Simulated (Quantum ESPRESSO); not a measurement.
# Carriers in Li3SI (invented, antiperovskite type), part 4 of 6

Aim: where do the bands of Li3SI (invented, antiperovskite type) have their extrema, how heavy are electrons and holes, and what Seebeck coefficient follows?

Quantum ESPRESSO 7.5; DFT LDA, scalar-relativistic, plane waves, PseudoDojo norm-conserving pseudopotentials.

So far, gap on the ground-state mesh (eV): step 2 (a first look on a coarse mesh) 2.68; step 3 (relaxing cell and atoms, occupations fixed, SCF threshold …) 3.23. The relaxed cell has a = 4.610 Å (conventional setting).

### Step 6. Bands along a path

The levels are followed along a path through the zone.

A path through the symmetry points, for the eye.

bands.in reads:

```
&CONTROL
  verbosity = 'high'
  calculation = 'bands'
  prefix      = 'x'
  outdir      = './tmp'
  pseudo_dir  = './pseudo'
/
&SYSTEM
  nbnd = 22
  ibrav       = 0
  nat         = 5
  ntyp        = 3
  ecutwfc     = 74.0
  occupations = 'fixed'
/
&ELECTRONS
  diago_full_acc = .true.
  diago_thr_init = 1.0d-9
  conv_thr         = 1.0d-12
  mixing_beta      = 0.7
  electron_maxstep = 100
/
ATOMIC_SPECIES
 I     126.9045  I.upf
 S      32.0600  S.upf
 Li      6.9400  Li.upf
CELL_PARAMETERS angstrom
     4.610377000    0.000000000    0.000000000
     0.000000000    4.610377000    0.000000000
     0.000000000    0.000000000    4.610377000
ATOMIC_POSITIONS crystal
 I      0.000000000   0.000000000   0.000000000
 S      0.500000000   0.500000000   0.500000000
 Li     0.500000000   0.500000000   0.000000000
 Li     0.500000000   0.000000000   0.500000000
 Li     0.000000000   0.500000000   0.500000000
K_POINTS crystal
 50
   0.000000000  0.000000000  0.000000000 1
   0.000000000  0.062500000  0.000000000 1
   0.000000000  0.125000000  0.000000000 1
   0.000000000  0.187500000  0.000000000 1
   0.000000000  0.250000000  0.000000000 1
   0.000000000  0.312500000  0.000000000 1
   0.000000000  0.375000000  0.000000000 1
   0.000000000  0.437500000  0.000000000 1
      [... 42 more points cut here ...]
```

Run with:

```bash
> OMP_NUM_THREADS=1 mpirun -n 4 pw.x -nk 4 -in bands.in > bands.out
```

Output:

```text
[banner, memory and clock lines left out]
Program PWSCF v.7.5

     Atomic positions and unit cell read from directory:
     ./tmp/x.save/

     Message from routine setup:
     using ibrav=0 with symmetry is DISCOURAGED, use correct ibrav instead

     G-vector sticks info

     bravais-lattice index     =            0
     lattice parameter (alat)  =       8.7123  a.u.
     unit-cell volume          =     661.3113 (a.u.)^3
     number of atoms/cell      =            5
     number of atomic types    =            3
     number of electrons       =        22.00
     number of Kohn-Sham states=           22
     kinetic-energy cutoff     =      74.0000  Ry
     charge density cutoff     =     296.0000  Ry
     Exchange-correlation= SLA  PW   NOGX NOGC
                           (   1   4   0   0   0   0   0)

     celldm(1)=   8.712350  celldm(2)=   0.000000  celldm(3)=   0.000000
     celldm(4)=   0.000000  celldm(5)=   0.000000  celldm(6)=   0.000000

     crystal axes: (cart. coord. in units of alat)
               a(1) = (   1.000000   0.000000   0.000000 )
               a(2) = (   0.000000   1.000000   0.000000 )
               a(3) = (   0.000000   0.000000   1.000000 )

     reciprocal axes: (cart. coord. in units 2 pi/alat)
               b(1) = (  1.000000  0.000000  0.000000 )
               b(2) = (  0.000000  1.000000  0.000000 )
               b(3) = (  0.000000  0.000000  1.000000 )

     PseudoPot. # 1 for I  read from file:
     ./pseudo/I.upf
     Pseudo is Norm-conserving + core correction, Zval =  7.0
     Using radial grid of 1182 points,  6 beta functions with:
                l(1) =   0
                l(2) =   0
                l(3) =   1
                l(4) =   1
                l(5) =   2
                l(6) =   2

     PseudoPot. # 2 for S  read from file:
     ./pseudo/S.upf
     Pseudo is Norm-conserving + core correction, Zval =  6.0
     Using radial grid of 1132 points,  6 beta functions with:
                l(1) =   0
                l(2) =   0
                l(3) =   1
                l(4) =   1
                l(5) =   2
                l(6) =   2

     PseudoPot. # 3 for Li read from file:
     ./pseudo/Li.upf
     Pseudo is Norm-conserving, Zval =  3.0
     Using radial grid of 1944 points,  4 beta functions with:
                l(1) =   0
                l(2) =   0
                l(3) =   1
                l(4) =   1

     atomic species   valence    mass     pseudopotential
     I                 7.00   126.90450     I ( 1.00)
     S                 6.00    32.06000     S ( 1.00)
     Li                3.00     6.94000     Li( 1.00)

     48 Sym. Ops., with inversion, found

   Cartesian axes

     site n.     atom                  positions (alat units)
         1        I      tau(   1) = (   0.0000000   0.0000000   0.0000000  )
         2        S      tau(   2) = (   0.5000000   0.5000000   0.5000000  )
         3        Li     tau(   3) = (   0.5000000   0.5000000   0.0000000  )
         4        Li     tau(   4) = (   0.5000000   0.0000000   0.5000000  )
         5        Li     tau(   5) = (   0.0000000   0.5000000   0.5000000  )

   Crystallographic axes

     site n.     atom                  positions (cryst. coord.)
         1        I      tau(   1) = (  0.0000000  0.0000000  0.0000000  )
         2        S      tau(   2) = (  0.5000000  0.5000000  0.5000000  )
         3        Li     tau(   3) = (  0.5000000  0.5000000  0.0000000  )
         4        Li     tau(   4) = (  0.5000000  0.0000000  0.5000000  )
         5        Li     tau(   5) = (  0.0000000  0.5000000  0.5000000  )

     number of k points=    50
                       cart. coord. in units 2pi/alat
        k(    1) = (   0.0000000   0.0000000   0.0000000), wk =   0.0400000
        k(    2) = (   0.0000000   0.0625000   0.0000000), wk =   0.0400000
        k(    3) = (   0.0000000   0.1250000   0.0000000), wk =   0.0400000
        k(    4) = (   0.0000000   0.1875000   0.0000000), wk =   0.0400000
        k(    5) = (   0.0000000   0.2500000   0.0000000), wk =   0.0400000
        k(    6) = (   0.0000000   0.3125000   0.0000000), wk =   0.0400000
        [...]

                       cryst. coord.
        k(    1) = (   0.0000000   0.0000000   0.0000000), wk =   0.0400000
        k(    2) = (   0.0000000   0.0625000   0.0000000), wk =   0.0400000
        k(    3) = (   0.0000000   0.1250000   0.0000000), wk =   0.0400000
        k(    4) = (   0.0000000   0.1875000   0.0000000), wk =   0.0400000
        k(    5) = (   0.0000000   0.2500000   0.0000000), wk =   0.0400000
        k(    6) = (   0.0000000   0.3125000   0.0000000), wk =   0.0400000
        [...]

     Dense  grid:    57051 G-vectors     FFT dimensions: (  48,  48,  48)

     Dynamical RAM for                 wfc:       2.39 MB

     Dynamical RAM for     wfc (w. buffer):       2.39 MB

     Dynamical RAM for           str. fact:       2.61 MB

     Dynamical RAM for           local pot:       0.00 MB

     Dynamical RAM for          nlocal pot:       6.51 MB

     Dynamical RAM for                qrad:       4.14 MB

     Dynamical RAM for          rho,v,vnew:       5.14 MB

     Dynamical RAM for           G-vectors:       3.70 MB

     Dynamical RAM for          h,s,v(r/c):       0.09 MB

     Dynamical RAM for          <psi|beta>:       0.02 MB

     Dynamical RAM for                 psi:       4.77 MB

     Dynamical RAM for                hpsi:       4.77 MB

     Dynamical RAM for      wfcinit/wfcrot:       4.78 MB

     The potential is recalculated from file :
     ./tmp/x.save/charge-density

     Starting wfcs are   14 randomized atomic wfcs +    8 random wfcs

     Band Structure Calculation
     Davidson diagonalization with overlap

     Computing kpt #:     1  of    13 on this pool

     Computing kpt #:     2  of    13 on this pool

     Computing kpt #:     3  of    13 on this pool

     Computing kpt #:     4  of    13 on this pool

     Computing kpt #:     5  of    13 on this pool

     Computing kpt #:     6  of    13 on this pool

     Computing kpt #:     7  of    13 on this pool

     Computing kpt #:     8  of    13 on this pool

     Computing kpt #:     9  of    13 on this pool

     Computing kpt #:    10  of    13 on this pool

     Computing kpt #:    11  of    13 on this pool

     Computing kpt #:    12  of    13 on this pool

     Computing kpt #:    13  of    13 on this pool

     ethr =  1.00E-09,  avg # of iterations = 37.4

     End of band structure calculation

          k = 0.0000 0.0000 0.0000 (  7123 PWs)   bands (ev):

   -40.9529 -40.9410 -40.9410  -9.2141  -7.6366   0.2499   0.2499   0.2499
     2.4031   2.4031   2.4031   6.4800   7.2212   7.2212  10.9671  10.9671
    10.9671  11.3600  11.3600  11.3600  12.6020  12.6020

          k = 0.0000 0.0625 0.0000 (  7091 PWs)   bands (ev):

   -40.9528 -40.9410 -40.9409  -9.2069  -7.6457   0.2509   0.2679   0.2679
     2.3369   2.3819   2.3819   6.5649   7.2254   7.3050  10.5891  10.5891
    10.9924  11.2918  11.8332  11.8332  12.4650  12.4650

          k = 0.0000 0.1250 0.0000 (  7088 PWs)   bands (ev):

   -40.9525 -40.9413 -40.9409  -9.1861  -7.6719   0.2542   0.3215   0.3215
     2.1618   2.3188   2.3188   6.7843   7.2374   7.5636  10.1647  10.1647
    11.0682  11.1173  12.1204  12.1204  12.4821  12.5438

          k = 0.0000 0.1875 0.0000 (  7076 PWs)   bands (ev):

   -40.9520 -40.9418 -40.9409  -9.1535  -7.7125   0.2609   0.4093   0.4093
     1.9281   2.2154   2.2154   7.0748   7.2561   7.9958   9.8382   9.8382
    10.8941  11.1942  11.6837  11.6837  12.3343  13.3414

     [... levels at further points cut ...]
          k = 0.5000 0.5000 0.0000 (  7120 PWs)   bands (ev):

   -40.9449 -40.9448 -40.9448  -8.8825  -7.9293  -0.5350  -0.5350   1.3461
     1.6531   2.6649   2.6649   5.8925   7.6131   7.7546   7.7546  11.4669
    11.6478  11.6478  12.1256  13.2772  13.2772  13.4419

     XML data file, pseudopotentials, collected wavefunctions
```

Elapsed: 17 s, on 4 MPI ranks of Arm Neoverse V2, shared host; peak memory 0.08 GiB.

The electronic bands at the labelled points (eV, zero at the Fermi or highest occupied level of the dense run; v1 is the highest filled band, c1 the lowest empty one):

```
    point     v4     v3     v2     v1    c1    c2    c3    c4
        Γ  -2.42  -0.26  -0.26  -0.26  3.81  4.56  4.56  8.30
        X  -1.51  -1.51  -1.27  -1.27  4.68  5.81  7.02  7.02
        M  -1.32  -1.01   0.00   0.00  3.23  4.95  5.09  5.09
        Γ  -2.42  -0.26  -0.26  -0.26  3.81  4.56  4.56  8.30
        R  -2.48  -1.39  -1.39  -1.39  6.78  6.78  6.78  7.27
        X  -1.51  -1.51  -1.27  -1.27  4.68  5.81  7.02  7.02
jump to R  -2.48  -1.39  -1.39  -1.39  6.78  6.78  6.78  7.27
        M  -1.32  -1.01   0.00   0.00  3.23  4.95  5.09  5.09
```

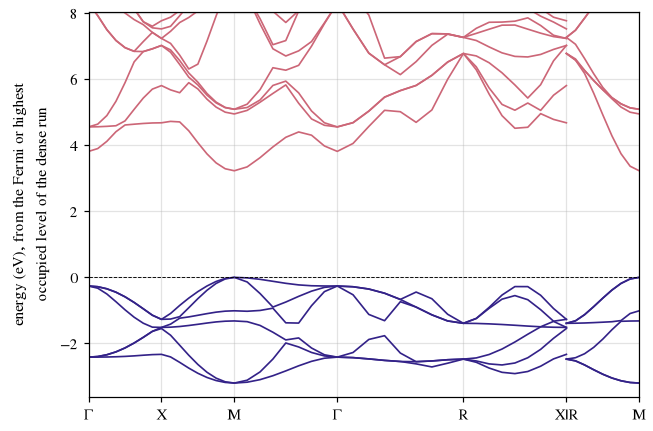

Electronic bands along the path; lines of filled and empty bands in two colours.

On this path the gap is direct, 3.23 eV, with the valence top at M and the conduction bottom at M.

[end of part 4 of 6]

[Launcher and loader lines and one remark on files are left out of these logs.]

[Logs are printed without paths, hosts, clocks, repeated set-up lines and the standing remarks that a program may print on its own settings, such as how far it seeks lower states.]

[Hosts, paths, dates, database ids (printed as entryN), source tags and the programs' standing remarks are cut or masked in the printed files.]
